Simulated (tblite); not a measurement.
C6H10N2Si: geometry relaxation (part 1 of 4)

The run: geometry relaxation of C6H10N2Si. Method and program: GFN2-xTB geometry optimisation, gas phase (tblite 0.8.0).

It belongs to a series of runs on one base structure; here: C replaced by Si.

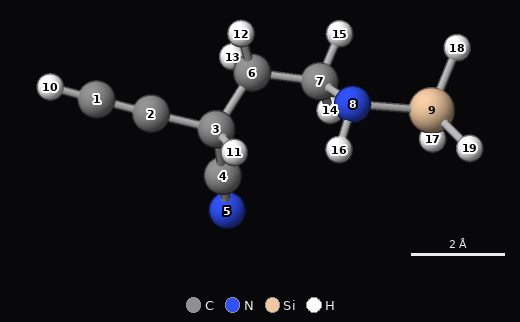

The starting structure (ball-and-stick view, seen at a tilt; atoms are numbered from 1 in the order of the input). Bond lengths as drawn: C–C 1.23 to 1.49 Å, C–H 1.05 to 1.13 Å, C–N 1.16 to 1.45 Å, H–N 1.04 Å, H–Si 1.47 Å and N–Si 1.80 Å.

The input:
```
{"job": {"kind": "relax", "xc": "GFN2-xTB", "basis": "xTB"}, "charge": 0, "multiplicity": 1}
C      3.855700     1.390800     0.397900
C      2.723400     1.026800     0.079700
C      1.370000     0.587500    -0.269600
C      1.418300    -0.359500    -1.406000
N      1.478000    -1.132800    -2.266300
C      0.727500    -0.083900     0.899800
C     -0.661900    -0.578500     0.694000
N     -1.611700     0.457500     0.356300
Si    -3.182900    -0.400400     0.166100
H      4.808000     1.730500     0.679400
H      0.784600     1.466000    -0.646400
H      0.849400     0.528100     1.826400
H      1.352400    -1.000500     1.108600
H     -0.722400    -1.407900    -0.042900
H     -1.014000    -0.971400     1.693300
H     -1.398400     0.838900    -0.591500
H     -2.948800    -1.625200    -0.618900
H     -3.641300    -0.855100     1.491800
H     -4.195800     0.398300    -0.528700
```

The first line tells a small driver script what to run in tblite; the rest is the geometry in Å.

Run on 1 CPU thread, shared host.

Launched with:
```bash
OMP_NUM_THREADS=1 python <driver script> task.json out
```

The program's output:
```
step      E/eV     max force
  0    -691.27440    3.600
  1    -691.14430    9.909
  2    -691.55568    0.941
  3    -691.59731    0.685
  4    -691.62508    1.300
  5    -691.64921    1.622
  6    -691.67153    0.391
  7    -691.69008    0.493
  8    -691.71027    0.918
  9    -691.72966    0.823
 10    -691.74665    0.362
 11    -691.76217    0.364
 12    -691.77855    0.670
 13    -691.79498    0.639
 14    -691.80925    0.375
 15    -691.82116    0.263
 16    -691.83292    0.364
 17    -691.84685    0.451
 18    -691.85857    0.348
 19    -691.86672    0.193
 20    -691.87375    0.190
 21    -691.87832    0.217
 22    -691.88312    0.211
 23    -691.88838    0.194
 24    -691.89259    0.136
 25    -691.89559    0.148
 26    -691.89798    0.181
 27    -691.90027    0.147
 28    -691.90278    0.133
 29    -691.90487    0.123
 30    -691.90629    0.097
 31    -691.90748    0.117
 32    -691.90884    0.105
 33    -691.91034    0.104
 34    -691.91160    0.086
 35    -691.91245    0.074
 36    -691.91315    0.076
 37    -691.91395    0.093
 38    -691.91494    0.104
 39    -691.91600    0.090
 40    -691.91705    0.089
 41    -691.91818    0.095
 42    -691.91954    0.122
 43    -691.92113    0.118
 44    -691.92269    0.084
 45    -691.92398    0.071
 46    -691.92503    0.074
 47    -691.92603    0.091
 48    -691.92719    0.083
 49    -691.92843    0.095
 50    -691.92946    0.099
 51    -691.93014    0.069
 52    -691.93066    0.059
 53    -691.93120    0.054
 54    -691.93174    0.052
 55    -691.93216    0.041
 56    -691.93244    0.039
 57    -691.93268    0.038
 58    -691.93295    0.050
 59    -691.93331    0.054
 60    -691.93370    0.062
 61    -691.93419    0.062
 62    -691.93477    0.061
 63    -691.93542    0.064
 64    -691.93614    0.064
 65    -691.93691    0.054
 66    -691.93771    0.073
 67    -691.93840    0.057
 68    -691.93897    0.068
 69    -691.93944    0.050
 70    -691.93991    0.054
 71    -691.94028    0.056
 72    -691.94064    0.053
 73    -691.94100    0.045
 74    -691.94138    0.053
 75    -691.94180    0.066
 76    -691.94227    0.065
 77    -691.94273    0.050
 78    -691.94320    0.049
 79    -691.94370    0.064
 80    -691.94423    0.079
 81    -691.94470    0.069
 82    -691.94510    0.044
 83    -691.94550    0.058
 84    -691.94594    0.083
 85    -691.94638    0.080
 86    -691.94681    0.084
 87    -691.94720    0.042
 88    -691.94758    0.036
 89    -691.94779    0.055
 90    -691.94817    0.050
 91    -691.94852    0.045
 92    -691.94891    0.050
 93    -691.94928    0.051
 94    -691.94962    0.057
 95    -691.94997    0.063
 96    -691.95030    0.045
 97    -691.95065    0.055
 98    -691.95104    0.042
 99    -691.95156    0.046
100    -691.95222    0.077
101    -691.95297    0.088
102    -691.95361    0.076
103    -691.95408    0.051
104    -691.95454    0.106
105    -691.95507    0.095
106    -691.95583    0.075
107    -691.95634    0.087
108    -691.95681    0.142
109    -691.95725    0.082
110    -691.95758    0.046
111    -691.95841    0.078
112    -691.95893    0.079
113    -691.95978    0.098
114    -691.95898    0.165
115    -691.96034    0.055
116    -691.96054    0.037
117    -691.96093    0.061
118    -691.96147    0.074
119    -691.96203    0.080
120    -691.96263    0.077
121    -691.96294    0.057
122    -691.96334    0.064
123    -691.96379    0.109
124    -691.96419    0.040
125    -691.96443    0.036
126    -691.96459    0.033
127    -691.96474    0.037
128    -691.96490    0.032
129    -691.96508    0.036
130    -691.96522    0.041
131    -691.96533    0.025
132    -691.96541    0.022
133    -691.96546    0.026
134    -691.96552    0.025
135    -691.96558    0.024
136    -691.96565    0.020
137    -691.96571    0.022
138    -691.96576    0.022
139    -691.96580    0.020
140    -691.96583    0.015
141    -691.96586    0.015
142    -691.96590    0.016
143    -691.96594    0.018
144    -691.96600    0.022
145    -691.96606    0.021
146    -691.96613    0.018
147    -691.96619    0.020
148    -691.96627    0.028
149    -691.96637    0.045
150    -691.96651    0.046
151    -691.96666    0.053
152    -691.96683    0.042
153    -691.96707    0.065
154    -691.96736    0.065
155    -691.96775    0.093
156    -691.96821    0.089
157    -691.96493    0.310
158    -691.96869    0.051
159    -691.96895    0.043
160    -691.96853    0.192
161    -691.96962    0.031
162    -691.96991    0.039
163    -691.96819    0.237
164    -691.97027    0.032
165    -691.97050    0.044
166    -691.96908    0.251
167    -691.97095    0.035
168    -691.97119    0.031
169    -691.97063    0.200
170    -691.97170    0.031
171    -691.97192    0.036
172    -691.97204    0.121
173    -691.97238    0.040
174    -691.97252    0.037
175    -691.97288    0.061
176    -691.97311    0.041
177    -691.97357    0.052
178    -691.97274    0.219
179    -691.97501    0.089
180    -691.97691    0.134
181    -691.97547    0.292
182    -691.97942    0.197
183    -691.98134    0.204
184    -691.97702    0.572
185    -691.98476    0.110
186    -691.98615    0.103
187    -691.98680    0.281
188    -691.98874    0.063
189    -691.98943    0.065
190    -691.99025    0.096
191    -691.99070    0.062
192    -691.99087    0.046
193    -691.99124    0.048
194    -691.99142    0.037
195    -691.99161    0.027
196    -691.99184    0.024
197    -691.99195    0.024
198    -691.99208    0.024
199    -691.99225    0.028
200    -691.99245    0.056
201    -691.99264    0.028
202    -691.99284    0.031
203    -691.99308    0.041
204    -691.99343    0.042
205    -691.99388    0.057
206    -691.99445    0.055
207    -691.99491    0.054
208    -691.99544    0.037
209    -691.99576    0.037
210    -691.99614    0.040
211    -691.99626    0.031
212    -691.99641    0.035
213    -691.99650    0.023
214    -691.99663    0.026
215    -691.99678    0.025
216    -691.99695    0.037
217    -691.99714    0.031
218    -691.99733    0.035
219    -691.99752    0.028
220    -691.99772    0.029
221    -691.99793    0.028
222    -691.99816    0.035
223    -691.99842    0.037
224    -691.99871    0.043
225    -691.99897    0.037
226    -691.99919    0.036
227    -691.99935    0.030
228    -691.99948    0.024
229    -691.99959    0.023
230    -691.99969    0.019
231    -691.99976    0.014
232    -691.99980    0.010
233    -691.99983    0.012
234    -691.99984    0.011
235    -691.99986    0.009
```

Trajectory as extended XYZ (Å, eV, eV/Å), 43 of the 236 frames kept, from step=0 to step=235:
```
19
Properties=species:S:1:pos:R:3:forces:R:3 step=0 energy=-691.27440
C     3.8557    1.3908    0.3979   -3.3190  -1.0400  -0.9270
C     2.7234    1.0268    0.0797    2.9530   0.9950   0.6710
C     1.3700    0.5875   -0.2696    0.3830   0.5730  -1.7570
C     1.4183   -0.3595   -1.4060    0.3480  -0.8440  -0.7900
N     1.4780   -1.1328   -2.2663   -0.1680   1.4000   1.4770
C     0.7275   -0.0839    0.8998    1.5130  -1.1460   1.6960
C    -0.6619   -0.5785    0.6940   -0.9720  -0.4690   0.9480
N    -1.6117    0.4575    0.3563   -1.5570  -0.4860  -1.4980
Si   -3.1829   -0.4004    0.1661    0.1330   0.3780   0.2180
H     4.8080    1.7305    0.6794   -0.0530  -0.0570  -0.0300
H     0.7846    1.4660   -0.6464    0.3010  -0.3370   0.3720
H     0.8494    0.5281    1.8264   -0.4070  -0.0870  -0.7310
H     1.3524   -1.0005    1.1086   -0.3860   0.5710  -0.0450
H    -0.7224   -1.4079   -0.0429    0.4990   0.1900   0.3490
H    -1.0140   -0.9714    1.6933    0.3120   0.0650  -0.9000
H    -1.3984    0.8389   -0.5915    0.0470  -0.1120   1.0140
H    -2.9488   -1.6252   -0.6189   -0.0740   0.0490  -0.0540
H    -3.6413   -0.8551    1.4918    0.1630   0.2520  -0.1480
H    -4.1958    0.3983   -0.5287    0.2840   0.1050   0.1360
19
Properties=species:S:1:pos:R:3:forces:R:3 step=6 energy=-691.67153
C     3.8244    1.3858    0.3880    0.1280   0.0540   0.0150
C     2.7335    1.0382    0.0506   -0.1300  -0.0170  -0.0890
C     1.3965    0.5923   -0.2966   -0.1480  -0.0130  -0.0570
C     1.4509   -0.3464   -1.3969    0.0150   0.2290   0.2040
N     1.4694   -1.1089   -2.2436    0.0320  -0.2420  -0.3060
C     0.7614   -0.1065    0.9172    0.0310  -0.0580   0.1980
C    -0.6750   -0.5771    0.7129    0.0180  -0.2350   0.0370
N    -1.6798    0.3890    0.3033    0.1380   0.0060   0.0210
Si   -3.2152   -0.4102    0.1593   -0.0090  -0.1120  -0.0960
H     4.7759    1.7138    0.6706    0.1330   0.0250   0.0250
H     0.7999    1.4565   -0.6185   -0.0220   0.0330   0.0740
H     0.8255    0.5455    1.7902   -0.0100   0.1320  -0.0760
H     1.3597   -1.0063    1.1260   -0.1090   0.1900   0.0740
H    -0.6678   -1.4014   -0.0070    0.2310  -0.2420  -0.0750
H    -1.0152   -0.9879    1.6673    0.0110  -0.0390   0.0010
H    -1.3853    0.8544   -0.5470   -0.0350   0.1120   0.0930
H    -2.9679   -1.6211   -0.6237   -0.1980  -0.2150  -0.1450
H    -3.6261   -0.8262    1.4911   -0.0130   0.0980   0.1650
H    -4.1749    0.4257   -0.5203   -0.0610   0.2940  -0.0620
19
Properties=species:S:1:pos:R:3:forces:R:3 step=11 energy=-691.76217
C     3.8213    1.3929    0.3756    0.0840   0.0100  -0.0020
C     2.7326    1.0496    0.0207   -0.0870  -0.0920   0.1200
C     1.3877    0.5875   -0.2975    0.0240   0.0770  -0.0480
C     1.4601   -0.3393   -1.4096   -0.1850   0.1890   0.2500
N     1.4806   -1.1028   -2.2568    0.0740  -0.1290  -0.2130
C     0.7562   -0.0976    0.9333    0.0810   0.0530   0.0160
C    -0.6581   -0.6326    0.7079    0.0420   0.0070  -0.0150
N    -1.6820    0.3069    0.2834    0.0710  -0.0880  -0.0490
Si   -3.2447   -0.4374    0.1240    0.0590   0.0140   0.0130
H     4.7804    1.7049    0.6649   -0.0080   0.0150  -0.0470
H     0.7881    1.4647   -0.5805   -0.0320  -0.0860  -0.0950
H     0.8016    0.6143    1.7605   -0.1170  -0.0420   0.0050
H     1.3617   -0.9757    1.1854    0.0600   0.1830   0.1110
H    -0.5568   -1.4745    0.0019   -0.1340   0.0380   0.0170
H    -1.0182   -1.0313    1.6632    0.1100  -0.1070  -0.1040
H    -1.3839    0.8985   -0.4829    0.0180  -0.1270   0.0810
H    -3.0688   -1.6810   -0.6698   -0.2680   0.1910   0.1210
H    -3.6157   -0.7634    1.5169   -0.0150   0.0390  -0.2720
H    -4.1519    0.5257   -0.5177    0.2250  -0.1450   0.1140
19
Properties=species:S:1:pos:R:3:forces:R:3 step=17 energy=-691.84685
C     3.8198    1.3909    0.3487   -0.1380  -0.0620  -0.0320
C     2.7204    1.0370    0.0294    0.1660   0.1300   0.0280
C     1.3681    0.5915   -0.2898    0.1460   0.0190   0.0510
C     1.4302   -0.3281   -1.4043    0.1260  -0.3280  -0.2820
N     1.5119   -1.0667   -2.2760   -0.0710   0.2560   0.2660
C     0.7555   -0.0711    0.9589   -0.1290   0.0650  -0.1070
C    -0.6078   -0.7049    0.6993   -0.0540  -0.0440  -0.0480
N    -1.6507    0.1923    0.2548   -0.0310  -0.0150   0.1030
Si   -3.2402   -0.4550    0.0918    0.0030   0.3090   0.1570
H     4.7835    1.7024    0.6336   -0.1110  -0.0350  -0.0740
H     0.7634    1.4557   -0.5912    0.0060   0.0540  -0.0170
H     0.6998    0.6892    1.7355   -0.1250   0.0620   0.1070
H     1.4192   -0.8615    1.3058    0.1170  -0.0510   0.0330
H    -0.4772   -1.5416   -0.0008    0.0900  -0.0050  -0.1560
H    -0.9629   -1.1432    1.6319   -0.0270  -0.0630   0.1620
H    -1.3500    0.8934   -0.4014    0.1120  -0.0910  -0.1280
H    -3.3182   -1.6875   -0.6868   -0.0150  -0.0970  -0.0910
H    -3.6346   -0.6971    1.4741   -0.0940  -0.1470   0.1210
H    -4.0401    0.6134   -0.4907    0.0270   0.0420  -0.0900
19
Properties=species:S:1:pos:R:3:forces:R:3 step=22 energy=-691.88312
C     3.8181    1.3833    0.3430    0.0740   0.0410   0.0130
C     2.7134    1.0500    0.0344   -0.0520   0.0100  -0.0210
C     1.3710    0.5946   -0.2833   -0.0770  -0.0240   0.0120
C     1.4477   -0.3377   -1.3908   -0.0330   0.1170   0.0800
N     1.5059   -1.0510   -2.2802    0.0200  -0.1040  -0.0680
C     0.7470   -0.0607    0.9659    0.0170  -0.0410   0.0870
C    -0.5990   -0.7346    0.6987    0.0210   0.0320   0.0080
N    -1.6355    0.1842    0.2765   -0.0080  -0.0360  -0.0360
Si   -3.2437   -0.4262    0.1174   -0.0410  -0.0520  -0.0330
H     4.7782    1.7025    0.6087    0.1060   0.0250   0.0050
H     0.7705    1.4553   -0.6104   -0.0010  -0.0070   0.0110
H     0.6311    0.7013    1.7429    0.0040  -0.0150  -0.0980
H     1.4494   -0.8164    1.3352   -0.1020   0.0400   0.0050
H    -0.4578   -1.5417   -0.0394    0.0390   0.0270   0.0690
H    -0.9403   -1.1876    1.6379    0.0160  -0.0400  -0.1520
H    -1.3086    0.8404   -0.4224   -0.0820  -0.1900   0.0390
H    -3.3825   -1.6614   -0.6831    0.0700   0.1290   0.0500
H    -3.6702   -0.7301    1.4843    0.0050   0.0160   0.0100
H    -4.0045    0.6452   -0.5122    0.0250   0.0700   0.0180
19
Properties=species:S:1:pos:R:3:forces:R:3 step=28 energy=-691.90278
C     3.8244    1.3918    0.3302   -0.0040   0.0100  -0.0170
C     2.7127    1.0647    0.0337   -0.0240  -0.0300   0.0470
C     1.3659    0.5982   -0.2713    0.0260   0.0280  -0.0550
C     1.4495   -0.3284   -1.3842   -0.0180   0.0220   0.0980
N     1.5139   -1.0425   -2.2732    0.0180  -0.0450  -0.0300
C     0.7334   -0.0488    0.9810    0.0520   0.0410  -0.0400
C    -0.5783   -0.7760    0.6943    0.0060  -0.0270  -0.0270
N    -1.6314    0.1171    0.2765   -0.0100   0.0380   0.0160
Si   -3.2647   -0.4087    0.1266   -0.0160  -0.1080   0.0480
H     4.7948    1.7037    0.5794   -0.0190   0.0030  -0.0210
H     0.7627    1.4541   -0.6083    0.0020  -0.0010   0.0430
H     0.5651    0.7389    1.7148   -0.0120   0.0400   0.0740
H     1.4467   -0.7621    1.3970    0.0080  -0.0330   0.0270
H    -0.3873   -1.5597   -0.0517   -0.0040  -0.0600  -0.0860
H    -0.9164   -1.2729    1.6064   -0.0030  -0.0080   0.0350
H    -1.3074    0.7585   -0.4288    0.0010   0.0270  -0.1300
H    -3.4562   -1.6188   -0.6876    0.0160   0.0210  -0.0180
H    -3.6963   -0.7198    1.4922   -0.0070   0.0540  -0.0260
H    -3.9409    0.7202   -0.5040   -0.0110   0.0260   0.0630
19
Properties=species:S:1:pos:R:3:forces:R:3 step=34 energy=-691.91160
C     3.8254    1.4003    0.3201    0.0100  -0.0030   0.0040
C     2.7112    1.0618    0.0486    0.0260   0.0300  -0.0250
C     1.3661    0.6024   -0.2631    0.0150  -0.0090   0.0300
C     1.4506   -0.3303   -1.3697    0.0020  -0.0180  -0.0260
N     1.5195   -1.0510   -2.2542    0.0060   0.0200   0.0520
C     0.7331   -0.0460    0.9866   -0.0480  -0.0180  -0.0290
C    -0.5736   -0.7803    0.6797   -0.0160  -0.0120   0.0070
N    -1.6283    0.1192    0.2699    0.0280  -0.0350  -0.0500
Si   -3.2650   -0.4131    0.1406    0.0160   0.0840   0.0060
H     4.7975    1.7094    0.5632    0.0070   0.0140  -0.0070
H     0.7629    1.4600   -0.5939    0.0060  -0.0130   0.0150
H     0.5506    0.7428    1.7208   -0.0040  -0.0570  -0.0050
H     1.4424   -0.7606    1.4117   -0.0040   0.0260  -0.0090
H    -0.3843   -1.5607   -0.0759    0.0300   0.0570   0.0070
H    -0.9071   -1.2882    1.5880   -0.0490   0.0130   0.0110
H    -1.3224    0.7116   -0.4894    0.0120  -0.0160  -0.0060
H    -3.4445   -1.6014   -0.7001   -0.0340  -0.0500  -0.0100
H    -3.7113   -0.7043    1.5022    0.0280  -0.0100   0.0040
H    -3.9326    0.7375   -0.4623   -0.0320  -0.0030   0.0310
```

The GFN2-xTB geometry optimisation behind this (19 atoms in its input) needed 1.6 s (wall time) on one thread of Arm Neoverse V2, with a peak memory of 0.18 GiB. The machine was shared, so the time is rough.
